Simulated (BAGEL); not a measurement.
# One shape, several levels: AlHBr (SMILES [AlH][Br])

Aim: a comparison of 4 runs (UHF/3-21G, ROHF/6-31G*, UHF/6-31G*, UHF/cc-pVTZ) of AlHBr. 

The results are computed with BAGEL 1.2.2.

24 further runs of the same task are left out: 6 for a known fault of the program, 18 set aside as unsound or not needed.

## 1. The system as given

The species is AlHBr (3 atoms), meant as a doublet with charge 0. SMILES: `[AlH][Br]`. The Al1–H3 distance was set to 2.885 Å, away from the relaxed value. At this shape a bond of the SMILES string is far longer than usual.

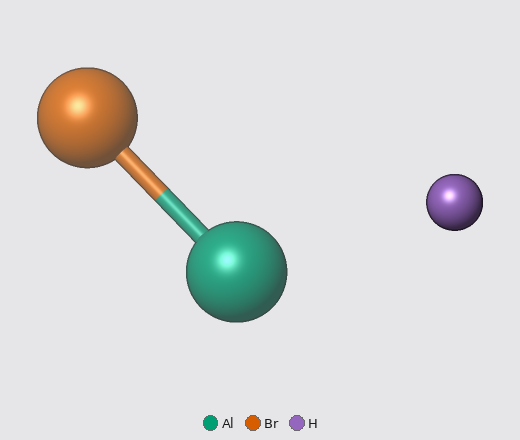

The structure, seen from a chosen angle (aluminium teal, bromine orange, hydrogen purple).

## 2. The energy at UHF/3-21G (density fitting with qzvpp-jkfit) (run 1)

job.json reads:

```json
{ "bagel": [

{
  "title": "molecule",
  "basis": "3-21g",
  "df_basis": "qzvpp-jkfit",
  "angstrom": true,
  "geometry": [
    { "atom": "Al", "xyz": [    0.505081,   -1.574105,    0.085869 ] },
    { "atom": "Br", "xyz": [    2.386281,   -0.937505,    1.196069 ] },
    { "atom": "H", "xyz": [   -1.298900,    0.554600,   -0.645300 ] }
  ]
},
{ "title": "uhf", "nopen": 1 },
{ "title": "print", "file": "orbitals.molden", "orbitals": true }

]}
```

Run with:

```sh
$ BAGEL_NUM_THREADS=1 BAGEL job.json > job.out
```

The log of the run:

```text
* using 1 threads per process

  ===============================================================
  ===============================================================

  *** Geometry ***

  { "atom" : "Al", "xyz" : [      0.954465,     -2.974627,      0.162269 ] },
  { "atom" : "Br", "xyz" : [      4.509418,     -1.771628,      2.260243 ] },
  { "atom" : "H", "xyz" : [     -2.454565,      1.048042,     -1.219440 ] },

  Number of auxiliary basis functions:      412

  Since a DF basis is specified, we compute 2- and 3-index integrals:
    o Being stored without compression. Storage requirement is 0.005 GB

  Number of basis functions:       37
  Number of electrons      :       49

    * METHOD: MOLECULE                             0.11

  *** Open-shell HF ***

  === Nuclear Repulsion ===
   112.4363327237

      * DIIS with orbital gradients will be used.

  === UHF iteration (3-21g) ===
      0      -2801.12605822          0.01744551           0.04
      1      -2801.17376221          0.00703866           0.04
      2      -2801.18461326          0.00319983           0.04
      3      -2801.18742279          0.00164563           0.04
      4      -2801.18876146          0.00023939           0.04
      5      -2801.18879560          0.00009102           0.04
      6      -2801.18881512          0.00003868           0.04
      7      -2801.18882298          0.00001843           0.04
      8      -2801.18882931          0.00001411           0.04
      9      -2801.18883668          0.00000632           0.04
     10      -2801.18883850          0.00000207           0.04
     11      -2801.18883865          0.00000072           0.04
     12      -2801.18883866          0.00000020           0.04
     13      -2801.18883866          0.00000009           0.04
     14      -2801.18883866          0.00000004           0.04
     15      -2801.18883866          0.00000001           0.04
     16      -2801.18883866          0.00000001           0.04
    * SCF iteration converged.

    * S^2 (UHF) is 0.8355

    * Permanent dipole moment:
           (    0.689926,     0.212671,     0.404631) a.u.

    * METHOD: UHF                                  0.74

    * METHOD: PRINT                                0.00

  ===============================================================
```

Run time: 0.99 s. Hardware: 1 thread of Arm Neoverse V1, shared host.

## 3. The energy at ROHF/6-31G(d) (density fitting with qzvpp-jkfit, spherical functions) (run 2)

calc.json reads:

```json
{ "bagel" : [

{
  "title" : "molecule",
  "basis" : "6-31gs.json",
  "df_basis" : "qzvpp-jkfit",
  "angstrom" : "true",
  "geometry" : [
    { "atom" : "Al", "xyz" : [    0.505081,   -1.574105,    0.085869 ] },
    { "atom" : "Br", "xyz" : [    2.386281,   -0.937505,    1.196069 ] },
    { "atom" : "H", "xyz" : [   -1.298900,    0.554600,   -0.645300 ] }
  ]
},
{
  "title" : "rohf",
  "nopen" : 1
},
{
  "title" : "print",
  "file" : "orbitals.molden",
  "orbitals" : "true"
}

]}
```

The basis set 6-31G* is read from a file made from the Basis Set Exchange's data (not shown).

Run with:

```sh
$ BAGEL_NUM_THREADS=1 BAGEL calc.json > calc.out
```

The log of the run:

```text
* using 1 threads per process

  ===============================================================
  ===============================================================

  *** Geometry ***

  { "atom" : "Al", "xyz" : [      0.954465,     -2.974627,      0.162269 ] },
  { "atom" : "Br", "xyz" : [      4.509418,     -1.771628,      2.260243 ] },
  { "atom" : "H", "xyz" : [     -2.454565,      1.048042,     -1.219440 ] },

  Number of auxiliary basis functions:      412

  Since a DF basis is specified, we compute 2- and 3-index integrals:
    o Being stored without compression. Storage requirement is 0.009 GB

  Number of basis functions:       52
  Number of electrons      :       49

    * METHOD: MOLECULE                             0.15

  *** Open-shell HF ***

  === Nuclear Repulsion ===
   112.4363327237

      * DIIS with orbital gradients will be used.

  === ROHF iteration (6-31gs.json) ===
      0      -2814.49923752          0.01547576           0.06
      1      -2814.54111390          0.00953597           0.06
      2      -2814.55455075          0.00573815           0.06
      3      -2814.55951429          0.00225743           0.06
      4      -2814.56250310          0.00053554           0.06
      5      -2814.56331030          0.00015098           0.06
      6      -2814.56340190          0.00005060           0.06
      7      -2814.56336183          0.00001320           0.06
      8      -2814.56337026          0.00000496           0.06
      9      -2814.56337194          0.00000201           0.06
     10      -2814.56337192          0.00000040           0.05
     11      -2814.56337161          0.00000019           0.06
     12      -2814.56337159          0.00000004           0.06
     13      -2814.56337163          0.00000002           0.06
     14      -2814.56337164          0.00000001           0.05
    * SCF iteration converged.

    * S^2 (ROHF) is 0.7500

    * Permanent dipole moment:
           (    0.586845,     0.132890,     0.338331) a.u.

    * METHOD: ROHF                                 0.99

    * METHOD: PRINT                                0.01

  ===============================================================
```

Run time: 1.3 s. Hardware: 1 thread of Arm Neoverse V1, shared host.

Run 3 isn't shown in full; the table further down has it.

## 4. The energy at UHF/cc-pVTZ (density fitting with qzvpp-jkfit) (run 4)

input.json reads:

```json
{ "bagel": [

{
  "title": "molecule",
  "basis": "cc-pvtz.json",
  "df_basis": "qzvpp-jkfit",
  "angstrom": true,
  "geometry": [
    { "atom": "Al", "xyz": [       0.505081,      -1.574105,       0.085869 ] },
    { "atom": "Br", "xyz": [       2.386281,      -0.937505,       1.196069 ] },
    { "atom": "H", "xyz": [      -1.298900,       0.554600,      -0.645300 ] }
  ]
},

{ "title": "uhf", "nopen": 1 },

{ "title": "print", "file": "orbitals.molden", "orbitals": true }

]}
```

The basis set cc-pVTZ is read from a file made from the Basis Set Exchange's data (not shown).

Run with:

```sh
$ BAGEL_NUM_THREADS=1 BAGEL input.json > input.out
```

The log of the run:

```text
* using 1 threads per process

  ===============================================================
  ===============================================================

  *** Geometry ***

  { "atom" : "Al", "xyz" : [      0.954465,     -2.974627,      0.162269 ] },
  { "atom" : "Br", "xyz" : [      4.509418,     -1.771628,      2.260243 ] },
  { "atom" : "H", "xyz" : [     -2.454565,      1.048042,     -1.219440 ] },

  Number of auxiliary basis functions:      412

  Since a DF basis is specified, we compute 2- and 3-index integrals:
    o Being stored without compression. Storage requirement is 0.027 GB

  Number of basis functions:       91
  Number of electrons      :       49

    * METHOD: MOLECULE                             0.21

  *** Open-shell HF ***

  === Nuclear Repulsion ===
   112.4363327237

      * DIIS with orbital gradients will be used.

  === UHF iteration (cc-pvtz.json) ===
      0      -2814.87670378          0.01245247           0.11
      1      -2814.92582126          0.00675153           0.11
      2      -2814.94195068          0.00352056           0.11
      3      -2814.94720723          0.00148306           0.11
      4      -2814.95168413          0.00035721           0.11
      5      -2814.95182500          0.00014054           0.11
      6      -2814.95187046          0.00004364           0.11
      7      -2814.95187958          0.00002127           0.11
      8      -2814.95188418          0.00001152           0.11
      9      -2814.95188703          0.00000853           0.11
     10      -2814.95188900          0.00000634           0.11
     11      -2814.95189104          0.00000413           0.11
     12      -2814.95189214          0.00000200           0.11
     13      -2814.95189234          0.00000058           0.11
     14      -2814.95189234          0.00000024           0.11
     15      -2814.95189234          0.00000009           0.11
     16      -2814.95189234          0.00000005           0.11
     17      -2814.95189234          0.00000003           0.11
     18      -2814.95189234          0.00000002           0.11
     19      -2814.95189234          0.00000001           0.11
     20      -2814.95189234          0.00000001           0.11
    * SCF iteration converged.

    * S^2 (UHF) is 0.8781

    * Permanent dipole moment:
           (    0.460684,     0.216610,     0.279266) a.u.

    * METHOD: UHF                                  2.54

    * METHOD: PRINT                                0.02

  ===============================================================
```

It took 2.9 s on 1 thread of Arm Neoverse V1, shared host; peak memory 0.11 GiB.

## 5. The series

```csv
run,level,energy (Eh),dipole moment (D),⟨S²⟩,wall time
1,UHF/3-21G (density fitting with qzvpp-jkfit),-2801.188839,2.10,0.836,0.99 s
2,"ROHF/6-31G* (density fitting with qzvpp-jkfit, spherical functions)",-2814.563372,1.75,0.750,1.3 s
3,"UHF/6-31G* (density fitting with qzvpp-jkfit, spherical functions)",-2814.566074,1.76,0.864,1.6 s
4,UHF/cc-pVTZ (density fitting with qzvpp-jkfit),-2814.951892,1.48,0.878,2.9 s
```

## 6. What came out

```
            quantity           value
 run 4: total energy  -2814.95189 Eh
run 4: dipole moment          1.48 D
         run 4: ⟨S²⟩           0.878
```

What this shows: The dipole moment (its size) runs from 1.48 D (UHF/cc-pVTZ) to 2.10 D (UHF/3-21G). Spin contamination of the reference: run 4 ⟨S²⟩ = 0.88, run 3 ⟨S²⟩ = 0.86. All runs together took 6.7 s, the longest 2.9 s.
